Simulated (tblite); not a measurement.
## Frequency calculation, with input and output: Si2NH7

The run: frequency calculation of Si2NH7, SMILES N[SiH2][SiH3]. Method and program: GFN2-xTB, R-SCC (tblite 0.8.0).

The geometry was optimised with GFN2-xTB.

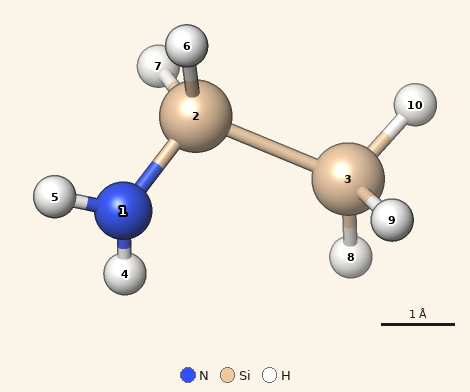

Fig. 1: The input geometry (ball-and-stick view, seen at a tilt; atoms are numbered from 1 in the order of the input). Bond lengths as drawn: H–N 1.01 Å, H–Si 1.47 to 1.48 Å, N–Si 1.73 Å and Si–Si 2.30 Å.

Summary:

```csv
quantity,value
outcome,converged
total energy,−9.948023 hartree
basis functions,29
largest force,0.002 eV/Å
HOMO,−9.79 eV
LUMO,−5.30 eV
zero-point energy,0.064875 hartree
dipole moment,1.47 D
"wavenumbers, lowest and highest",23 and 3503 cm⁻¹
hardware,"1 thread of Intel Xeon @ 2.70GHz, 189 GiB of memory available, shared host"
peak memory,0.067 GiB
```

Input (script.py):
```python
import json
import numpy as np
from tblite.interface import Calculator
from tblite.interface import symbols_to_numbers
from ase.data import atomic_masses

symbols = list(map(str, np.loadtxt("molecule.xyz", skiprows=2, usecols=0, dtype=str, ndmin=1)))
numbers = np.array(symbols_to_numbers(symbols))
positions = np.loadtxt("molecule.xyz", skiprows=2, usecols=(1, 2, 3), ndmin=2) / 0.529177210903

calc = Calculator("GFN2-xTB", numbers, positions, charge=0, uhf=0)
calc.set("verbosity", 0)
calc.set("accuracy", 0.01)
wfn = calc.singlepoint()
h = 0.005  # bohr
n = positions.size
H, D = np.zeros((n, n)), np.zeros((n, 3))
for a in range(n):
    g, d = [], []
    for sign in (1, -1):
        x = positions.ravel().copy()
        x[a] += sign * h
        calc.update(x.reshape(-1, 3))
        y = calc.singlepoint()
        g.append(y.get('gradient').ravel())
        d.append(y.get('dipole'))
    H[a], D[a] = (g[0] - g[1]) / (2 * h), (d[0] - d[1]) / (2 * h)
mass = np.repeat(atomic_masses[numbers], 3)
H = (H + H.T) / 2 / np.sqrt(np.outer(mass, mass))
# project out translations and rotations
com = positions - atomic_masses[numbers] @ positions / atomic_masses[numbers].sum()
T = [np.tile(v, len(numbers)) for v in np.eye(3)] + [np.cross(com, v).ravel() for v in np.eye(3)]
U, sv, _ = np.linalg.svd((np.array(T) * np.sqrt(mass)).T)
Q = U[:, (sv > 1e-3 * sv.max()).sum():]
w, V = np.linalg.eigh(Q.T @ H @ Q)
freq = np.sign(w) * np.sqrt(np.abs(w)) * 5140.487
inten = (((Q @ V).T / np.sqrt(mass)) @ D) ** 2
inten = inten.sum(axis=1) * 974.88
print(f"E = {wfn.get('energy'):.8f} Eh, max gradient {np.abs(wfn.get('gradient')).max():.2e} Eh/bohr")
print("mode   frequency/cm^-1   IR/(km/mol)")
for i, (v, s) in enumerate(zip(freq, inten), 1):
    print(f"{i:4d} {v:14.2f} {s:14.3f}")
zpe = freq[freq > 0].sum() / 2 / 219474.63
print(f"imaginary modes: {(freq < -10).sum()}, zero-point energy {zpe:.6f} Eh = {zpe * 2625.4996:.4f} kJ/mol")
out = {k: np.asarray(wfn.get(k)).tolist() for k in ("energy", "gradient", "charges", "dipole", "orbital-energies", "orbital-occupations")}
out.update(symbols=symbols, positions=(positions * 0.529177210903).tolist(), frequencies=freq.tolist(), intensities=inten.tolist(), zpe=zpe)
json.dump(out, open("results.json", "w"))
```

File molecule.xyz:
```
10
start geometry
N     -1.496666     0.533775    -0.730466
Si     0.175756     0.783417    -0.379643
Si     0.846469    -0.980651     0.936767
H     -1.803592    -0.371287    -1.048112
H     -2.004092     1.250541    -1.224167
H      0.187472     2.100352     0.267512
H      1.010741     0.933068    -1.591570
H      0.671321    -2.287777     0.289100
H      0.140046    -1.076873     2.216952
H      2.272556    -0.884585     1.263638
```

Command:
```bash
python script.py
```

Log:
```
E = -9.94802252 Eh, max gradient 2.79e-05 Eh/bohr
mode   frequency/cm^-1   IR/(km/mol)
   1          23.23          0.132
   2         156.49          0.811
   3         213.52         16.092
   4         388.45         52.776
   5         442.16         44.273
   6         475.31          1.411
   7         482.76          8.076
   8         524.85        153.454
   9         592.01         59.635
  10         691.62        422.892
  11         787.08        731.165
  12         818.42        157.603
  13         822.02        139.875
  14         828.77         11.712
  15         855.14         74.059
  16         887.30        158.426
  17        1537.02         41.123
  18        2099.56        364.187
  19        2196.46         91.037
  20        2216.40        572.673
  21        2227.94        397.417
  22        2236.73        273.625
  23        3470.37          0.121
  24        3503.32          4.788
imaginary modes: 0, zero-point energy 0.064875 Eh = 170.3297 kJ/mol
```

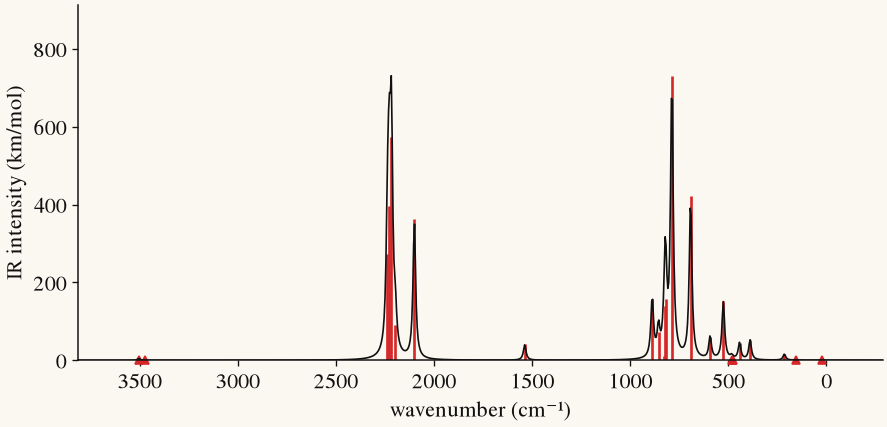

Fig. 2: Harmonic infrared spectrum, unscaled: sticks (degenerate modes added up, dark ones marked on the axis) with a Lorentzian envelope of 16 cm⁻¹ full width, scaled to the tallest stick. 24 modes from 23 to 3503 cm⁻¹, none imaginary. The strongest line is at 787 cm⁻¹ (731 km/mol).

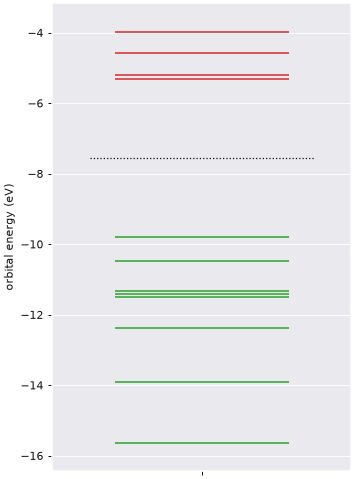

Fig. 3: Orbital energies near the frontier; the dotted line parts filled from empty levels, and levels within 0.02 eV of each other stand side by side. Highest filled −9.79 eV, lowest empty −5.30 eV, 4.49 eV apart.

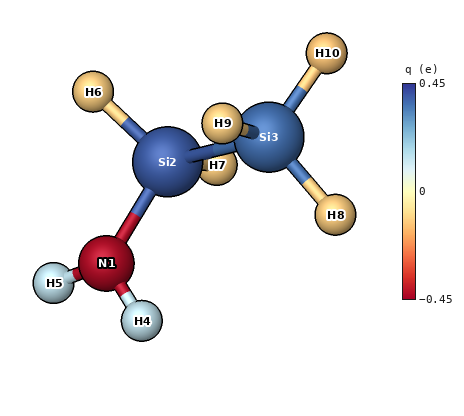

Fig. 4: Mulliken charges, as the colour of each atom (ball-and-stick view, seen at a tilt; atoms are numbered from 1 in the order of the input). By element: N −0.42, Si +0.36 to +0.39 and H −0.14 to +0.14 e.

The tblite run behind this (10 atoms in its input) took 0.49 s of wall time on one thread of Intel Xeon at 2.7 GHz. The machine was shared, so the time is rough.
